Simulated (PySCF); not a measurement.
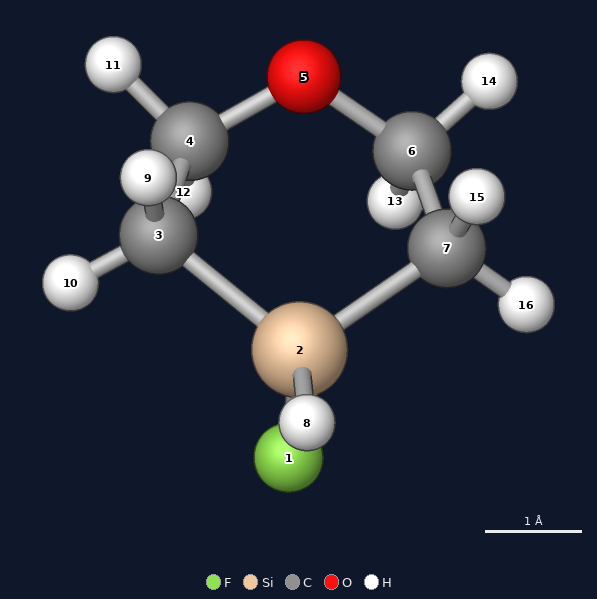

Figure 1. The input geometry (ball-and-stick view, seen at a tilt; atoms are numbered from 1 in the order of the input). Bond lengths as drawn: C–C 1.54 to 1.56 Å, C–H 1.06 to 1.13 Å, C–O 1.38 to 1.40 Å, C–Si 1.91 Å, F–Si 1.61 Å and H–Si 1.44 Å.

## Geometry relaxation of C4H9FOSi

System: C4H9FOSi, SMILES F[SiH]1CCOCC1.
Method: PBE0-D3(BJ)/def2-SVP geometry optimisation, gas phase (PySCF 2.14.0).

It belongs to a series of runs on one base structure; here: H on Si replaced by F.

## Input file
```
{"job": {"xc": "PBE0", "basis": "def2-SVP", "d3": "d3bj", "grid": 1, "shake": 0.01, "kind": "geom"}, "charge": 0, "multiplicity": 1}
F      0.196500    -0.868280    -2.309810
Si    -0.058090    -1.302010    -0.775830
C     -1.561540    -0.336480    -0.109920
C     -1.076960     1.097920     0.248440
O     -0.011820     1.148380     1.117830
C      1.224620     0.845450     0.531340
C      1.423820    -0.656740     0.242850
H     -0.187030    -2.736410    -0.839450
H     -1.929180    -0.805280     0.818790
H     -2.362560    -0.286430    -0.808570
H     -1.926410     1.613670     0.783650
H     -0.873710     1.650180    -0.664620
H      1.319950     1.424300    -0.408040
H      1.964920     1.185560     1.256590
H      1.474400    -1.196860     1.191820
H      2.364030    -0.779350    -0.264350
```

The first line tells a small driver script what to run in PySCF; the rest is the geometry in Å.

Run on 1 CPU thread, shared host.

Launched with:
```bash
OMP_NUM_THREADS=1 python <driver script> task.json out
```

## Output
```
step   0  E = -621.64409524  max force = 0.038523
step   1  E = -621.64810741  max force = 0.010681
step   2  E = -621.65034861  max force = 0.003448
step   3  E = -621.65064808  max force = 0.001649
step   4  E = -621.65073861  max force = 0.001665
step   5  E = -621.65080944  max force = 0.001053
step   6  E = -621.65082936  max force = 0.000492
step   7  E = -621.65084121  max force = 0.000425
optimisation converged
```

## Trajectory as extended XYZ (Å, eV, eV/Å), 8 frames, from step=0 to step=7
```
16
Properties=species:S:1:pos:R:3:forces:R:3 step=0 energy=-16915.79744
F     0.1965   -0.8683   -2.3098    0.0615   0.3789  -0.7843
Si   -0.0581   -1.3020   -0.7758    0.1077   1.1333   0.9751
C    -1.5615   -0.3365   -0.1099    1.9749   0.0645   0.9325
C    -1.0770    1.0979    0.2484   -1.9810  -0.3496   0.7241
O    -0.0118    1.1484    1.1178    0.4778  -0.1333   0.3604
C     1.2246    0.8455    0.5313   -0.2585  -0.3894  -0.0154
C     1.4238   -0.6567    0.2429   -1.4186   0.4773  -0.0200
H    -0.1870   -2.7364   -0.8395   -0.1351  -0.9966   0.1835
H    -1.9292   -0.8053    0.8188   -0.0108  -0.1080  -0.0761
H    -2.3626   -0.2864   -0.8086   -1.0336  -0.0132  -0.9184
H    -1.9264    1.6137    0.7836    0.5950  -0.2150  -0.5207
H    -0.8737    1.6502   -0.6646    0.1875   0.4389  -0.6403
H     1.3199    1.4243   -0.4080    0.2338   0.0367  -0.0008
H     1.9649    1.1856    1.2566    0.3873   0.1828   0.0255
H     1.4744   -1.1969    1.1918    0.0320  -0.1945   0.2903
H     2.3640   -0.7793   -0.2643    0.7799  -0.3127  -0.5156
16
Properties=species:S:1:pos:R:3:forces:R:3 step=1 energy=-16915.90662
F     0.8283   -0.4132   -2.4019    0.0177  -0.0443   0.2477
Si    0.4710   -1.0636   -0.9409   -0.5492  -0.4080   0.2984
C    -1.2902   -0.6868   -0.4257   -0.3717   0.3332  -0.3718
C    -1.4261    0.6952    0.2230    0.1709  -0.0778  -0.2323
O    -0.4899    0.9277    1.2463    0.0124   0.1139  -0.0433
C     0.8369    1.0771    0.8025    0.0610   0.0127   0.0531
C     1.4731   -0.2602    0.4205    0.3960  -0.1491  -0.3500
H     0.6068   -2.5527   -1.0271    0.2585   0.1487  -0.1679
H    -1.5755   -1.4504    0.3137    0.0484  -0.1543   0.0885
H    -2.0403   -0.7552   -1.2433    0.3121  -0.1098   0.1041
H    -2.4348    0.7695    0.6668    0.2066   0.2586   0.0501
H    -1.3172    1.4738   -0.5701   -0.1596  -0.0664   0.2291
H     0.8878    1.7797   -0.0568   -0.0575   0.0103   0.0496
H     1.4050    1.5382    1.6294   -0.1531   0.0006  -0.0364
H     1.4932   -0.9118    1.3134   -0.0289  -0.0434  -0.1445
H     2.5210   -0.1550    0.0699   -0.1637   0.1750   0.2255
16
Properties=species:S:1:pos:R:3:forces:R:3 step=2 energy=-16915.96761
F     0.8076   -0.4237   -2.3673    0.0009   0.0414  -0.0268
Si    0.4494   -1.0894   -0.9191   -0.1773  -0.0988   0.1441
C    -1.3110   -0.6915   -0.4238   -0.1280   0.1565   0.0212
C    -1.4205    0.7024    0.2156    0.0756  -0.0929  -0.0092
O    -0.4887    0.9281    1.2422   -0.0211  -0.0370  -0.0529
C     0.8354    1.0693    0.8019    0.0403  -0.0057   0.0444
C     1.4785   -0.2662    0.4090    0.0939   0.0085  -0.1565
H     0.6545   -2.5612   -1.0499    0.0902   0.0354  -0.0375
H    -1.5995   -1.4581    0.3184   -0.0080   0.0261   0.0297
H    -2.0325   -0.7772   -1.2551    0.1058  -0.0346  -0.0119
H    -2.4101    0.8347    0.6759   -0.0528   0.0184  -0.0148
H    -1.3105    1.4824   -0.5667   -0.0311  -0.0241  -0.0058
H     0.8747    1.7792   -0.0505    0.0437  -0.0137  -0.0136
H     1.3882    1.5355    1.6321    0.0095  -0.0117   0.0104
H     1.5147   -0.9301    1.2889   -0.0019   0.0014   0.0358
H     2.5187   -0.1219    0.0680   -0.0397   0.0307   0.0433
16
Properties=species:S:1:pos:R:3:forces:R:3 step=3 energy=-16915.97575
F     0.7831   -0.4167   -2.3541   -0.0223   0.0468  -0.0608
Si    0.4365   -1.0938   -0.9076   -0.0018  -0.0221   0.0484
C    -1.3232   -0.6921   -0.4153   -0.0109  -0.0588   0.0848
C    -1.4221    0.7031    0.2097    0.0486   0.0209   0.0143
O    -0.4879    0.9265    1.2351   -0.0253  -0.0128  -0.0108
C     0.8407    1.0645    0.8039   -0.0147   0.0218  -0.0209
C     1.4829   -0.2672    0.4035   -0.0109  -0.0206  -0.0092
H     0.6783   -2.5565   -1.0563    0.0148  -0.0083  -0.0040
H    -1.6182   -1.4494    0.3346   -0.0135   0.0294  -0.0046
H    -2.0274   -0.7903   -1.2565    0.0103  -0.0065  -0.0412
H    -2.4128    0.8526    0.6654   -0.0073  -0.0047  -0.0026
H    -1.3088    1.4734   -0.5800    0.0084   0.0192  -0.0197
H     0.8899    1.7754   -0.0472    0.0199   0.0097   0.0016
H     1.3923    1.5246    1.6382   -0.0163  -0.0055   0.0195
H     1.5268   -0.9317    1.2834    0.0105   0.0089   0.0285
H     2.5190   -0.1100    0.0629    0.0103  -0.0175  -0.0231
16
Properties=species:S:1:pos:R:3:forces:R:3 step=4 energy=-16915.97822
F     0.7576   -0.4111   -2.3510   -0.0231   0.0203  -0.0223
Si    0.4301   -1.0974   -0.9024    0.0462   0.0058  -0.0013
C    -1.3279   -0.6968   -0.4061    0.0136  -0.0856   0.0550
C    -1.4188    0.7047    0.2043   -0.0038   0.0381   0.0040
O    -0.4876    0.9288    1.2312   -0.0052  -0.0049  -0.0104
C     0.8429    1.0641    0.8046    0.0011   0.0192  -0.0183
C     1.4843   -0.2680    0.4005   -0.0334  -0.0024   0.0392
H     0.6884   -2.5565   -1.0592   -0.0061  -0.0082   0.0013
H    -1.6290   -1.4451    0.3496   -0.0133   0.0226  -0.0044
H    -2.0239   -0.8018   -1.2535   -0.0135   0.0089  -0.0204
H    -2.4104    0.8653    0.6551   -0.0014  -0.0052  -0.0063
H    -1.2987    1.4682   -0.5919    0.0169   0.0028  -0.0081
H     0.8992    1.7785   -0.0434    0.0056   0.0052   0.0072
H     1.3905    1.5193    1.6444   -0.0035  -0.0097   0.0087
H     1.5340   -0.9305    1.2826    0.0085   0.0111   0.0027
H     2.5184   -0.1096    0.0548    0.0114  -0.0181  -0.0266
16
Properties=species:S:1:pos:R:3:forces:R:3 step=5 energy=-16915.98015
F     0.7186   -0.4049   -2.3473   -0.0094  -0.0105   0.0240
Si    0.4224   -1.1024   -0.8953    0.0399   0.0192  -0.0352
C    -1.3338   -0.7062   -0.3900    0.0185  -0.0542  -0.0017
C    -1.4132    0.7072    0.1957   -0.0214   0.0198  -0.0147
O    -0.4858    0.9356    1.2242    0.0105   0.0090   0.0116
C     0.8477    1.0660    0.8043    0.0020   0.0033  -0.0116
C     1.4853   -0.2678    0.3971   -0.0253   0.0162   0.0357
H     0.6964   -2.5579   -1.0609   -0.0126  -0.0028   0.0029
H    -1.6440   -1.4394    0.3755   -0.0045   0.0075   0.0022
H    -2.0240   -0.8175   -1.2424   -0.0208   0.0113   0.0112
H    -2.4063    0.8849    0.6370    0.0053   0.0025  -0.0039
H    -1.2795    1.4564   -0.6124    0.0136  -0.0094   0.0022
H     0.9131    1.7851   -0.0388   -0.0016   0.0006   0.0030
H     1.3920    1.5125    1.6509    0.0005  -0.0058  -0.0006
H     1.5435   -0.9271    1.2813    0.0025   0.0017  -0.0115
H     2.5166   -0.1120    0.0407    0.0030  -0.0084  -0.0137
16
Properties=species:S:1:pos:R:3:forces:R:3 step=6 energy=-16915.98069
F     0.7006   -0.4060   -2.3456    0.0005  -0.0136   0.0239
Si    0.4184   -1.1058   -0.8919    0.0109   0.0103  -0.0253
C    -1.3365   -0.7115   -0.3802    0.0096  -0.0145  -0.0184
C    -1.4093    0.7088    0.1915   -0.0172   0.0020  -0.0112
O    -0.4834    0.9419    1.2204    0.0083   0.0088   0.0091
C     0.8508    1.0683    0.8022    0.0041  -0.0037  -0.0011
C     1.4849   -0.2672    0.3949   -0.0085   0.0139   0.0124
H     0.6957   -2.5605   -1.0590   -0.0063  -0.0007   0.0021
H    -1.6497   -1.4359    0.3917    0.0037  -0.0001   0.0063
H    -2.0287   -0.8247   -1.2310   -0.0148   0.0032   0.0175
H    -2.4025    0.8968    0.6279    0.0017   0.0050  -0.0046
H    -1.2676    1.4483   -0.6242    0.0078  -0.0054   0.0037
H     0.9198    1.7883   -0.0397   -0.0015  -0.0006  -0.0007
H     1.3951    1.5111    1.6507    0.0028  -0.0008  -0.0035
H     1.5469   -0.9250    1.2797    0.0002  -0.0025  -0.0074
H     2.5147   -0.1146    0.0321   -0.0014  -0.0012  -0.0029
16
Properties=species:S:1:pos:R:3:forces:R:3 step=7 energy=-16915.98101
F     0.6865   -0.4128   -2.3445    0.0063  -0.0083   0.0081
Si    0.4135   -1.1101   -0.8885   -0.0146  -0.0017  -0.0027
C    -1.3393   -0.7152   -0.3698   -0.0020   0.0215  -0.0219
C    -1.4055    0.7116    0.1880   -0.0012  -0.0106  -0.0003
O    -0.4798    0.9504    1.2162    0.0007   0.0039   0.0031
C     0.8548    1.0710    0.7976    0.0020  -0.0064   0.0040
C     1.4841   -0.2669    0.3919    0.0051   0.0031  -0.0088
H     0.6908   -2.5651   -1.0532    0.0004   0.0001   0.0014
H    -1.6518   -1.4310    0.4101    0.0104  -0.0031   0.0090
H    -2.0375   -0.8312   -1.2154   -0.0062  -0.0070   0.0138
H    -2.3983    0.9099    0.6205   -0.0015   0.0047  -0.0040
H    -1.2572    1.4413   -0.6351    0.0015   0.0006   0.0012
H     0.9262    1.7899   -0.0448    0.0005  -0.0005  -0.0038
H     1.4010    1.5120    1.6458    0.0019   0.0031  -0.0039
H     1.5489   -0.9231    1.2775   -0.0007  -0.0029   0.0000
H     2.5125   -0.1183    0.0233   -0.0028   0.0036   0.0047
```

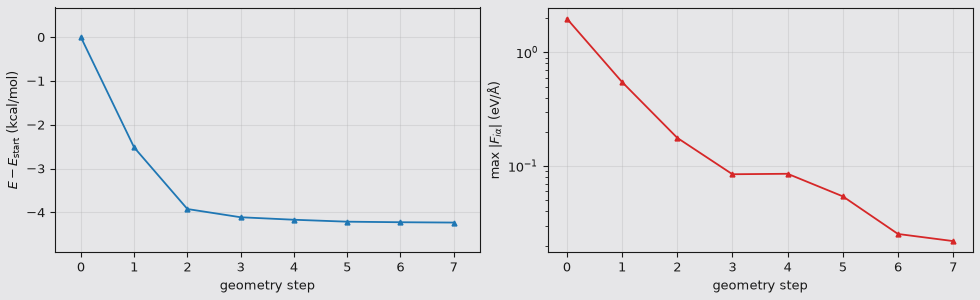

Figure 2. Progress of the relaxation, step by step (steps are counted from 0).

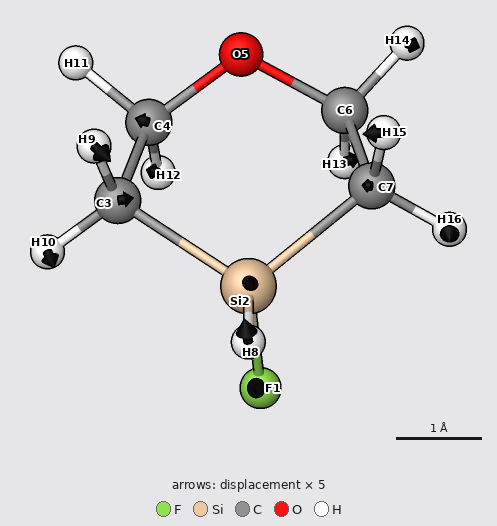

Figure 3. The starting structure with the displacements as black arrows, magnified 5 times (ball-and-stick view, seen at a tilt). The two geometries are laid on each other by the best rigid fit. Over 7 geometry steps the energy falls by 4.23 kcal/mol. The largest force component goes from 2 to 0.022 eV/Å. The atom that moves furthest after the best rigid fit is H8 (0.069 Å). Largest moves by element: H 0.069 Å, F 0.060 Å, Si 0.041 Å, C 0.040 Å, O 0.013 Å. Among the contacts that change: Si2–H8 1.442 → 1.490 Å, C3–H10 1.064 → 1.103 Å, Si2–C3 1.907 → 1.870 Å, C4–O5 1.376 → 1.404 Å. Among the angles that change: C3–C4–H11 107.2° → 110.5°, H13–C6–H14 110.0° → 107.1°, F1–Si2–H8 103.9° → 106.7°. (Atoms are counted from 1 in the order of the input.)

## Summary

```tsv
quantity	value
outcome	converged
total energy	−621.650841 hartree
dipole moment	0.74 D
point group	Cs
wall time	2.1 min
peak memory	0.61 GiB
```

Hardware: one thread of Arm Neoverse N1. The machine was shared with other jobs.
